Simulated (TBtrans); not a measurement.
# Eigenchannels: C₈ chain between two Si chains

The transmission of a C₈ chain between two Si chains is taken apart here into eigenchannels, independent ways through the junction (PBE in SIESTA and TBtrans, SZP basis). They are numbered by size at each energy, so that one number can stand for different waves at different energies. The atoms stand where they were built, without relaxation. Both spins are treated alike.

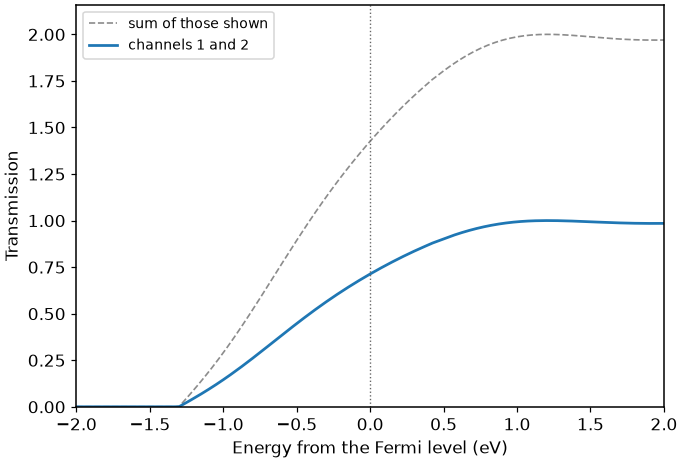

At the Fermi level channel 1, channel 2 and channel 3 pass 0.71, 0.71 and 0.00 of an electron wave for each spin. In this window channel 2 passes more than a tenth only from −1.07 eV on. The leads are straight, evenly spaced chains, which a free chain of such atoms needn't be.

Values given without a source come from calculations.

Cost of the run (TBtrans, transmission, PBE, Si3C2, 20 atoms, k-mesh 1×1×2, basis SZP, transverse mesh 1×1): 1.2 s of wall time on 2 MPI ranks of Arm Neoverse V1, shared host. The earlier runs whose files it reads are not counted.
